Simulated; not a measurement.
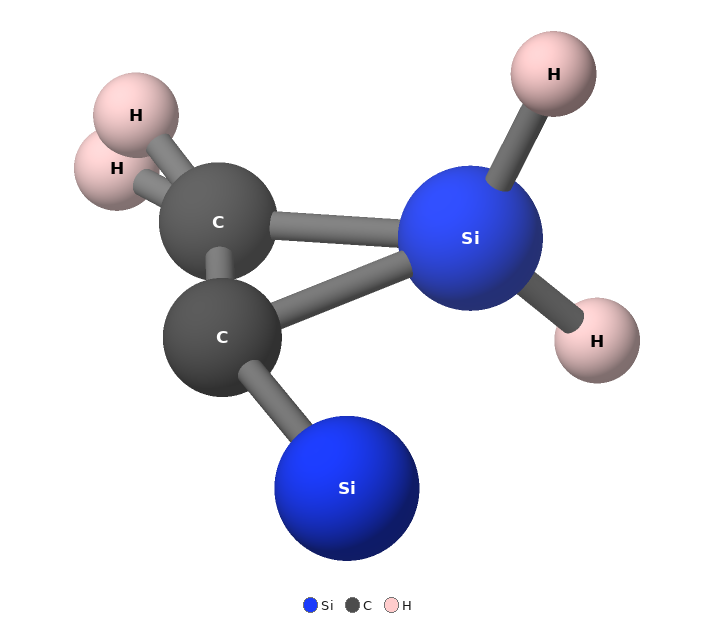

Starting geometry of the run.

Input:

```yaml
crystal:
  periodic: [false, false, false]
  atoms:
    - {symbol: Si, position_ang: [-0.920655, 1.499958, -0.911960]}
    - {symbol: C, position_ang: [0.368082, 0.950069, 0.231002]}
    - {symbol: C, position_ang: [1.172143, 0.042924, 0.711066]}
    - {symbol: Si, position_ang: [-0.064593, -0.857797, -0.321221]}
    - {symbol: H, position_ang: [1.755287, -0.219180, 1.556550]}
    - {symbol: H, position_ang: [2.072928, -0.011144, 1.301720]}
    - {symbol: H, position_ang: [0.458669, -1.438253, -1.572758]}
    - {symbol: H, position_ang: [-1.112948, -1.627534, 0.375796]}
basis:
  gaussian: {orbitals: def2-SVP}
hamiltonian: {xc: pbe, dispersion: d4}
relax: {f_tol: 0.03, max_steps: 250}
```

It was started with:

```sh
dft run in.yaml --threads 2 --pin off --events-out ev --progress --plain --max-ram 4352MiB
```

Result (its end):

```
mean field -17874.35786215 eV, -656.8705357590 hartree, gradient 1.3e-5 eV, S^2 0.000000; 1 other end points of the search recorded, 0 dependent functions left out
the calculation of the forces begins
reference -17874.35789597 eV, -656.8705370019 hartree; 22, 22 occupied and 62, 62 virtual orbitals, 940 factors
Total energy: -17874.57096476 eV, -656.8783671355 hartree
Atom 0 at    -0.852013     1.520642    -0.814908 Å, force    -0.005058     0.009993    -0.003814 eV/Å
Atom 1 at     0.412019     0.979856     0.220999 Å, force     0.019819    -0.017246     0.015586 eV/Å
Atom 2 at     1.263117     0.028111     0.871340 Å, force    -0.014116     0.024032    -0.008616 eV/Å
Atom 3 at    -0.081077    -0.786953    -0.343300 Å, force    -0.004256    -0.012536    -0.004282 eV/Å
Atom 4 at     1.110444    -0.198048     1.946780 Å, force     0.003655    -0.001428    -0.004369 eV/Å
Atom 5 at     2.315138    -0.084147     0.537303 Å, force    -0.002416    -0.001760     0.003399 eV/Å
Atom 6 at     0.598214    -1.482755    -1.481098 Å, force     0.002784    -0.000295    -0.000491 eV/Å
Atom 7 at    -1.036929    -1.637662     0.433079 Å, force    -0.000411    -0.000761     0.002586 eV/Å
Dipole moment:     0.149879    -0.288920     0.104719 e Å
```

Run time: the run behind this (8 atoms in its input) took 23 s of wall time on 2 threads of Arm Neoverse N1. The host was shared, so the time is rough. The program was a development build.
